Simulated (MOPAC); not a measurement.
# SiH2SCl (SMILES S[SiH]Cl) at MNDOD

Aim: the adiabatic ionisation energy of SiH2SCl at MNDOD, from 2 runs. 

The calculation is run with MOPAC 23.2.5.

11 further runs of the same task are left out: 11 set aside as unsound or not needed.

### Step 1. The system as given

The species is SiH2SCl (5 atoms), meant as a doublet with charge 0. As SMILES, `S[SiH]Cl`. All atoms were displaced at random from a relaxed shape. The run starts from this shape.

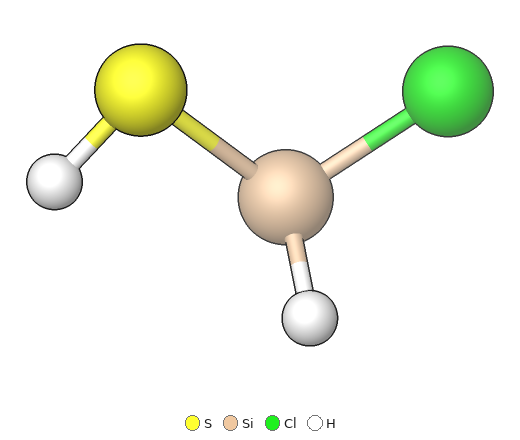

The structure, seen from a chosen angle (sulfur yellow, silicon light orange, chlorine green, hydrogen white).

### Step 2. A structure relaxation at MNDOD

Contents of input.mop:

```
MNDOD MULLIK DISP GNORM=0.05 CYCLES=300 BONDS DOUBLET AUX(PRECISION=6) T=10M THREADS=1
ClH2SSi

S     -1.486169 +1     0.146953 +1    -0.099959 +1
Si     0.622586 +1     0.083613 +1    -0.278555 +1
Cl     1.331668 +1     1.819301 +1     0.539361 +1
H     -1.626600 +1    -1.073865 +1    -0.638091 +1
H      1.210745 +1    -1.035395 +1     0.484249 +1
```

Command:

```
mopac input.mop
```

input.out:

```text
MOPAC v23.2.5
MNDOD CALCULATION RESULTS

 *  MNDOD      - The MNDOD Hamiltonian to be used
 *  DOUBLET    - SPIN STATE DEFINED AS A DOUBLET
 *  THREADS=1  - MULTI-THREADING NOT USED
 *  CYCLES=    - DO A MAXIMUM OF 300 STEPS
 *  GNORM      - EXIT WHEN GRADIENT NORM DROPS BELOW 0.050
 *  AUX        - OUTPUT AUXILIARY INFORMATION
 *  DISP       - PRINT DISPERSION AND HYDROGEN BOND ENERGIES
 *  BONDS      - FINAL BOND-ORDER MATRIX TO BE PRINTED
 *  MULLIK     - THE MULLIKEN ANALYSIS TO BE PERFORMED
MNDOD MULLIK DISP GNORM=0.05 CYCLES=300 BONDS DOUBLET AUX(PRECISION=6) T=10M THREADS=1
 ClH2SSi

   ATOM   CHEMICAL          X               Y               Z
  NUMBER   SYMBOL      (ANGSTROMS)     (ANGSTROMS)     (ANGSTROMS)

     1       S         -1.48616900  *   0.14695300  *  -0.09995900  *
     2      Si          0.62258600  *   0.08361300  *  -0.27855500  *
     3      Cl          1.33166800  *   1.81930100  *   0.53936100  *
     4       H         -1.62660000  *  -1.07386500  *  -0.63809100  *
     5       H          1.21074500  *  -1.03539500  *   0.48424900  *

          CARTESIAN COORDINATES

    NO.       ATOM           X           Y           Z

     1         S         -1.4862      0.1470     -0.1000
     2        Si          0.6226      0.0836     -0.2786
     3        Cl          1.3317      1.8193      0.5394
     4         H         -1.6266     -1.0739     -0.6381
     5         H          1.2107     -1.0354      0.4842

           Empirical Formula: H2 S Si Cl  =     5 atoms

      MOLECULAR POINT GROUP   :   C1

 DOUBLET STATE CALCULATION

          UHF CALCULATION, NO. OF ALPHA ELECTRONS =   10
                           NO. OF BETA  ELECTRONS =    9

          Geometry optimization using EF

          DIAGONAL MATRIX USED AS START HESSIAN

 CYCLE:     1 TIME:   0.016 TIME LEFT: 10.00M  GRAD.:    51.800 HEAT: -26.06421
 CYCLE:     2 TIME:   0.008 TIME LEFT: 10.00M  GRAD.:    35.084 HEAT: -27.97400
 CYCLE:     3 TIME:   0.000 TIME LEFT: 10.00M  GRAD.:    19.899 HEAT: -28.65083
 CYCLE:     4 TIME:   0.008 TIME LEFT: 10.00M  GRAD.:    17.441 HEAT: -28.99490
 CYCLE:     5 TIME:   0.008 TIME LEFT: 10.00M  GRAD.:    16.959 HEAT: -29.46554
 CYCLE:     6 TIME:   0.008 TIME LEFT: 10.00M  GRAD.:    10.784 HEAT: -29.64383
 CYCLE:     7 TIME:   0.000 TIME LEFT: 10.00M  GRAD.:     8.273 HEAT: -29.76233
 CYCLE:     8 TIME:   0.008 TIME LEFT: 10.00M  GRAD.:     6.872 HEAT: -29.88122
 CYCLE:     9 TIME:   0.008 TIME LEFT: 10.00M  GRAD.:     3.703 HEAT: -29.92886
 CYCLE:    10 TIME:   0.000 TIME LEFT: 10.00M  GRAD.:     3.309 HEAT: -29.95290
 CYCLE:    11 TIME:   0.008 TIME LEFT: 10.00M  GRAD.:     4.020 HEAT: -29.98419
 CYCLE:    12 TIME:   0.008 TIME LEFT: 10.00M  GRAD.:     4.344 HEAT: -30.02928
 CYCLE:    13 TIME:   0.008 TIME LEFT: 10.00M  GRAD.:     2.654 HEAT: -30.05410
 CYCLE:    14 TIME:   0.000 TIME LEFT: 10.00M  GRAD.:     0.916 HEAT: -30.06075
 CYCLE:    15 TIME:   0.008 TIME LEFT: 10.00M  GRAD.:     0.679 HEAT: -30.06179
 CYCLE:    16 TIME:   0.008 TIME LEFT: 10.00M  GRAD.:     0.510 HEAT: -30.06266
 CYCLE:    17 TIME:   0.000 TIME LEFT: 10.00M  GRAD.:     0.375 HEAT: -30.06343
 CYCLE:    18 TIME:   0.008 TIME LEFT: 10.00M  GRAD.:     0.320 HEAT: -30.06435
 CYCLE:    19 TIME:   0.008 TIME LEFT: 10.00M  GRAD.:     0.161 HEAT: -30.06454
 CYCLE:    20 TIME:   0.000 TIME LEFT: 10.00M  GRAD.:     0.147 HEAT: -30.06458
 CYCLE:    21 TIME:   0.008 TIME LEFT: 10.00M  GRAD.:     0.331 HEAT: -30.06482
 CYCLE:    22 TIME:   0.008 TIME LEFT: 10.00M  GRAD.:     0.269 HEAT: -30.06498
 CYCLE:    23 TIME:   0.008 TIME LEFT: 10.00M  GRAD.:     0.068 HEAT: -30.06514
 CYCLE:    24 TIME:   0.000 TIME LEFT: 10.00M  GRAD.:     0.052 HEAT: -30.06525
 CYCLE:    25 TIME:   0.008 TIME LEFT: 10.00M  GRAD.:     0.015 HEAT: -30.06525

     GRADIENT =  0.01484 IS LESS THAN CUTOFF =  0.05000

 -------------------------------------------------------------------------------
 MNDOD MULLIK DISP GNORM=0.05 CYCLES=300 BONDS DOUBLET AUX(PRECISION=6) T=10M THREADS=1
 ClH2SSi

     GEOMETRY OPTIMISED USING EIGENVECTOR FOLLOWING (EF).
     SCF FIELD WAS ACHIEVED

                              MNDOD CALCULATION

          FINAL HEAT OF FORMATION =        -30.06525 KCAL/MOL =    -125.79303 KJ/MOL

          TOTAL ENERGY            =     -13127.71650 KCAL/MOL = ELECTRONIC ENERGY + CORE-CORE REPULSION
          ENERGY OF ATOMS         =      13097.65125 KCAL/MOL
                              SUM =        -30.06525 KCAL/MOL
          DISPERSION ENERGY       =          0.00000 KCAL/MOL
                              SUM =        -30.06525 KCAL/MOL = FINAL HEAT OF FORMATION

          TOTAL ENERGY            =       -569.26050 EV
          ELECTRONIC ENERGY       =      -1260.54545 EV
          CORE-CORE REPULSION     =        691.28494 EV
          COSMO AREA              =        117.12 SQUARE ANGSTROMS
          COSMO VOLUME            =        107.27 CUBIC ANGSTROMS

          GRADIENT NORM           =          0.01484          =       0.00664 PER ATOM
          IONIZATION POTENTIAL    =          8.709321 EV
          ALPHA SOMO LUMO (EV)    =         -8.709  0.554
          BETA  SOMO LUMO (EV)    =        -10.502 -1.006
          NO. OF ALPHA ELECTRONS  =         10
          NO. OF BETA  ELECTRONS  =          9
          MOLECULAR WEIGHT        =         97.6143         POINT GROUP:  C1

          MOLECULAR DIMENSIONS (Angstroms)

            Atom       Atom       Distance
            H     4   Cl     3     4.48054
            H     5    S     1     2.66003
           Si     2    S     1     0.55488

          SCF CALCULATIONS        =         26

          WALL-CLOCK TIME         =      0.156 SECONDS
          COMPUTATION TIME        =      0.156 SECONDS

   ATOM   CHEMICAL          X               Y               Z
  NUMBER   SYMBOL      (ANGSTROMS)     (ANGSTROMS)     (ANGSTROMS)

     1       S         -1.45385736  *   0.11785200  *  -0.15172352  *
     2      Si          0.61058628  *   0.10783833  *  -0.24303113  *
     3      Cl          1.35227299  *   1.83410277  *   0.55124399  *
     4       H         -1.85659065  *  -1.11885329  *  -0.47759967  *
     5       H          1.19963892  *  -1.04194651  *   0.35770693  *

                             CARTESIAN COORDINATES

   1    S       -1.453857363     0.117852002    -0.151723518
   2   Si        0.610586279     0.107838334    -0.243031134
   3   Cl        1.352272992     1.834102775     0.551243993
   4    H       -1.856590649    -1.118853289    -0.477599665
   5    H        1.199638923    -1.041946507     0.357706932

           Empirical Formula: H2 S Si Cl  =     5 atoms

      MOLECULAR POINT GROUP   :   C1

          ALPHA EIGENVALUES
 -21.93246 -20.23076 -17.15696 -15.20854 -14.02095 -12.80927 -12.31510 -11.39338
 -10.72367  -8.70932   0.55404   1.20002   1.64696   2.35127  11.49517  11.79798
  11.90344  12.52575  12.86121  19.28903  19.38205  19.42655  19.52720  19.60625
  19.63275  19.68314  19.71409  19.82651  20.04878

           BETA EIGENVALUES
 -21.66410 -20.00917 -16.78989 -15.01692 -13.85642 -12.60869 -12.26906 -11.04794
 -10.50220  -1.00609   0.83246   1.63756   1.89009   2.84625  12.39355  12.48552
  12.61301  12.82920  13.08498  19.43218  19.47098  19.49061  19.65091  19.69273
  19.75532  19.76185  19.85560  19.88956  20.10817

              NET ATOMIC CHARGES AND DIPOLE CONTRIBUTIONS

  ATOM NO.   TYPE          CHARGE      No. of ELECS.   s-Pop       p-Pop       d-Pop
    1          S          -0.062854        6.0629     1.70334     4.32486     0.03466
    2         Si           0.311095        3.6889     1.25487     2.09394     0.34010
    3         Cl          -0.104251        7.1043     1.94512     5.13828     0.02085
    4          H           0.047325        0.9527     0.95267
    5          H          -0.191315        1.1913     1.19132
 DIPOLE           X         Y         Z       TOTAL
 POINT-CHG.    -0.850    -0.090    -1.031     1.339
 HYBRID         0.336    -1.107     0.391     1.222
 SUM           -0.514    -1.197    -0.640     1.451

          ATOMIC ORBITAL ELECTRON POPULATIONS

     Atom    s        px        py        pz      x^2-y^2     xz        z^2       yz        xy
    1  S   1.70334   1.27582   1.25269   1.79635   0.01485   0.00513   0.00504   0.00245   0.00718
    2 Si   1.25487   0.68057   0.65085   0.76252   0.08585   0.07328   0.04606   0.04939   0.08552
    3 Cl   1.94512   1.81157   1.52108   1.80563   0.00573   0.00175   0.00283   0.00523   0.00532
    4  H   0.95267
    5  H   1.19132

                    (SZ)    =    0.500000
                    (S**2)  =    0.751786

          ATOMIC ORBITAL SPIN POPULATIONS

    Atom   Total    s     px     py     pz   x^2-y^2  xz     z^2    yz     xy
         Atomic
    1  S  0.1080  0.008  0.037 -0.002  0.065  0.000  0.001  0.000  0.000  0.000
    2 Si  0.7835  0.275  0.036 -0.000  0.463 -0.000  0.002  0.007  0.001 -0.000
    3 Cl  0.0582  0.002 -0.002  0.006  0.051  0.000  0.000  0.000  0.001  0.000
    4  H -0.0039 -0.004
    5  H  0.0542  0.054

          BONDING CONTRIBUTION OF EACH ALPHA M.O.

  0.6973  0.5755  0.5762  0.8285  0.5706  0.1998  0.2323  0.2657  0.2449  0.2265
 -0.8858 -0.8623 -0.9424 -0.8768 -0.0757 -0.1480 -0.1313 -0.1527 -0.2124 -0.0214
 -0.0166 -0.0200 -0.0040 -0.0158 -0.0081 -0.0082 -0.0079 -0.0012 -0.0269

          BONDING CONTRIBUTION OF EACH BETA  M.O.

  0.7728  0.6081  0.7201  0.8523  0.6106  0.3000  0.2376  0.3589  0.3314 -0.5467
 -0.8754 -0.8447 -0.8863 -0.8595 -0.0466 -0.1436 -0.1266 -0.1424 -0.1991 -0.0120
 -0.0161 -0.0210 -0.0034 -0.0150 -0.0070 -0.0080 -0.0093 -0.0014 -0.0274

            (VALENCIES)   BOND ORDERS

     1  S     (2.355)     2 Si 1.228     4  H 0.962     3 Cl 0.039     5  H 0.022

     2 Si     (4.154)     3 Cl 1.245     1  S 1.228     5  H 0.871     4  H 0.025

     3 Cl     (1.376)     2 Si 1.245     1  S 0.039     5  H 0.019     4  H 0.010

     4  H     (0.998)     1  S 0.962     2 Si 0.025     3 Cl 0.010

     5  H     (0.963)     2 Si 0.871     1  S 0.022     3 Cl 0.019

           MULLIKEN POPULATION ANALYSIS

        MULLIKEN POPULATIONS AND CHARGES

      NO.  ATOM   POPULATION      CHARGE
        1    S     6.183195     -0.183195
        2   Si     3.089718      0.910282
        3   Cl     7.294768     -0.294768
        4    H     1.066788     -0.066788
        5    H     1.365531     -0.365531

 *                    *
 * JOB ENDED NORMALLY *
 *                    *

 TOTAL JOB TIME:             0.16 SECONDS

 == MOPAC DONE ==
```

Run time: 0.18 s. Hardware: 1 thread of Arm Neoverse N1, shared host.

The path in brief:

```csv
step,energy from the first frame kept (eV),largest force (eV/Å)
0,0.0000,1.3839
1,-0.0828,0.8260
2,-0.1122,0.5586
3,-0.1271,0.4437
4,-0.1475,0.4555
5,-0.1552,0.2587
6,-0.1604,0.1986
7,-0.1655,0.2130
8,-0.1676,0.1135
9,-0.1686,0.0748
10,-0.1700,0.1248
11,-0.1719,0.1421
12,-0.1730,0.0805
13,-0.1733,0.0225
14,-0.1734,0.0166
15,-0.1734,0.0146
16,-0.1734,0.0108
17,-0.1735,0.0097
18,-0.1735,0.0049
19,-0.1735,0.0043
20,-0.1735,0.0100
21,-0.1735,0.0083
22,-0.1735,0.0019
23,-0.1735,0.0017
24,-0.1735,0.0005
```

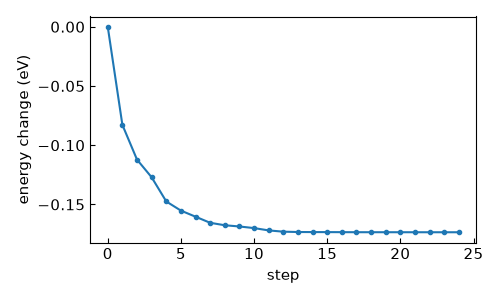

Energy along the run.

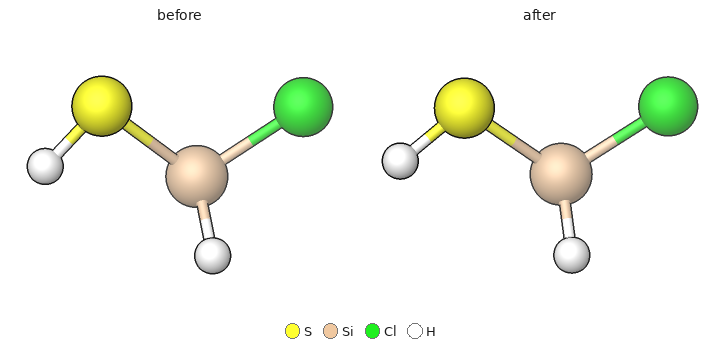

Before and after, at one scale.

After the run. Bond lengths: S1–Si2 2.066 Å, Si2–Cl3 2.040 Å, S1–H4 1.341 Å, Si2–H5 1.425 Å. Angles: S1–Si2–Cl3 110.0°, S1–Si2–H5 113.5°, Cl3–Si2–H5 111.6°, Si2–S1–H4 106.6°.

### Step 3. The singlet cation: a geometry optimisation at MNDOD

Contents of calc.mop:

```
disp cycles=300 gnorm=0.05 charge=1 mndod aux(precision=9) threads=1
ClH2SSi optimise

S     -1.453857 +1     0.117852 +1    -0.151724 +1
Si     0.610586 +1     0.107838 +1    -0.243031 +1
Cl     1.352273 +1     1.834103 +1     0.551244 +1
H     -1.856591 +1    -1.118853 +1    -0.477600 +1
H      1.199639 +1    -1.041947 +1     0.357707 +1
```

Command:

```
mopac calc.mop
```

calc.out (excerpt; [...] marks lines left out):

```text
MOPAC v23.2.5
MNDOD CALCULATION RESULTS
[...]
 *  GNORM      - EXIT WHEN GRADIENT NORM DROPS BELOW 0.050
[...]
           Empirical Formula: H2 S Si Cl  =     5 atoms
      MOLECULAR POINT GROUP   :   C1
[...]
 CYCLE:     1 TIME:   0.008 TIME LEFT:  2.00D  GRAD.:    97.222 HEAT:  163.9277
[...]
 CYCLE:    19 TIME:   0.008 TIME LEFT:  2.00D  GRAD.:     0.048 HEAT:  145.6678
[...]
     SCF FIELD WAS ACHIEVED
[...]
                              SUM =        145.66782 KCAL/MOL = FINAL HEAT OF FORMATION
          TOTAL ENERGY            =       -561.64015 EV
          ELECTRONIC ENERGY       =      -1260.21976 EV
          CORE-CORE REPULSION     =        698.57961 EV
          COSMO AREA              =        115.37 SQUARE ANGSTROMS
          COSMO VOLUME            =        104.95 CUBIC ANGSTROMS
          GRADIENT NORM           =          0.04825          =       0.02158 PER ATOM
          IONIZATION POTENTIAL    =         16.487020 EV
          HOMO LUMO ENERGIES (EV) =        -16.487 -6.775
          NO. OF FILLED LEVELS    =          9
          MOLECULAR WEIGHT        =         97.6143         POINT GROUP:  Cs
[...]
                             CARTESIAN COORDINATES
   1    S       -1.459015986     0.097811646    -0.218010610
   2   Si        0.523152037     0.133954630     0.013078948
   3   Cl        1.407685465     1.831755978     0.480105255
   4    H       -1.816878064    -1.161428572    -0.531612378
   5    H        1.321922067    -1.010289112    -0.144459647
           Empirical Formula: H2 S Si Cl  =     5 atoms
      MOLECULAR POINT GROUP   :   Cs
[...]
              NET ATOMIC CHARGES AND DIPOLE CONTRIBUTIONS
  ATOM NO.   TYPE          CHARGE      No. of ELECS.   s-Pop       p-Pop       d-Pop
    1          S           0.278892        5.7211     1.68644     3.99791     0.03676
    2         Si           0.557767        3.4422     1.11574     1.95070     0.37580
    3         Cl           0.187472        6.8125     1.94582     4.84402     0.02269
    4          H           0.078349        0.9217     0.92165
    5          H          -0.102479        1.1025     1.10248
 DIPOLE           X         Y         Z       TOTAL
 POINT-CHG.    -1.472    -1.228    -0.432     1.965
 HYBRID         0.707    -1.192    -0.179     1.397
 SUM           -0.765    -2.419    -0.610     2.610
[...]
 * JOB ENDED NORMALLY *
[...]
```

Wall time 0.12 s (1 thread of Arm Neoverse N1, shared host).

Steps, from the record of the run:

```csv
step,energy from the first frame kept (eV),largest force (eV/Å)
0,0.0000,3.4519
1,-0.3407,3.2186
2,-0.6510,2.0026
3,-0.7628,0.8335
4,-0.7680,0.6531
5,-0.7783,0.2396
6,-0.7823,0.2403
7,-0.7893,0.2997
8,-0.7913,0.1462
9,-0.7918,0.0238
10,-0.7918,0.0058
11,-0.7918,0.0064
12,-0.7918,0.0067
13,-0.7918,0.0066
14,-0.7918,0.0065
15,-0.7918,0.0039
16,-0.7918,0.0028
17,-0.7918,0.0021
18,-0.7918,0.0013
```

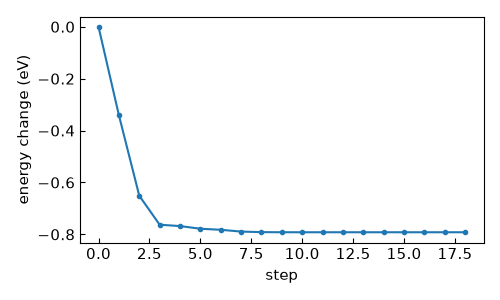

Energy along the run.

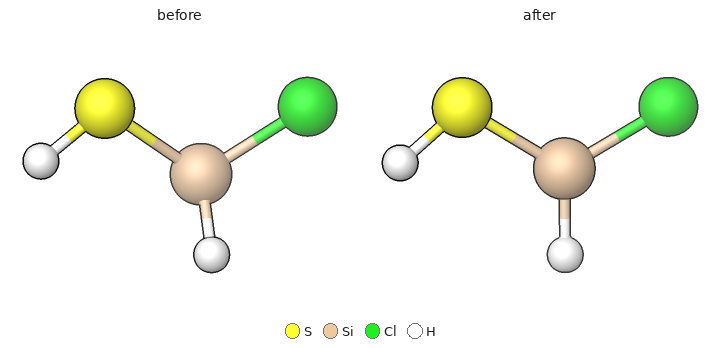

Before and after, at one scale.

After the run. Bond lengths: S1–Si2 1.996 Å, Si2–Cl3 1.971 Å, S1–H4 1.346 Å, Si2–H5 1.404 Å. Angles: S1–Si2–Cl3 119.3°, S1–Si2–H5 122.5°, Cl3–Si2–H5 118.2°, Si2–S1–H4 107.9°.

### Step 4. Results

Level: MNDOD.

| quantity | value |
| --- | --- |
| run 1, MNDOD: total energy at the end | -20.91994 Eh |
| run 1, MNDOD: dipole moment | 1.45 D |
| run 1, MNDOD: HOMO energy (over α and β) | -8.71 eV |
| run 1, MNDOD: LUMO energy (over α and β) | -1.01 eV |
| run 1, MNDOD: heat of formation | -30.1 kcal/mol |
| run 1, MNDOD: ⟨S²⟩ | 0.752 |
| singlet cation: total energy at the end | -20.63989 Eh |
| singlet cation: HOMO energy | -16.49 eV |
| singlet cation: LUMO energy | -6.78 eV |
| singlet cation: HOMO–LUMO gap | 9.71 eV |
| singlet cation: heat of formation | 145.7 kcal/mol |
| adiabatic ionisation energy (to the singlet cation, no zero-point term) | 7.621 eV |

In words: The adiabatic ionisation energy (to the singlet cation, no zero-point term) is 7.62 eV (735 kJ/mol). The optimisation (run 1, MNDOD) took 24 steps and changed the energy by -0.174 eV. The optimisation (singlet cation) took 18 steps and changed the energy by -0.792 eV.
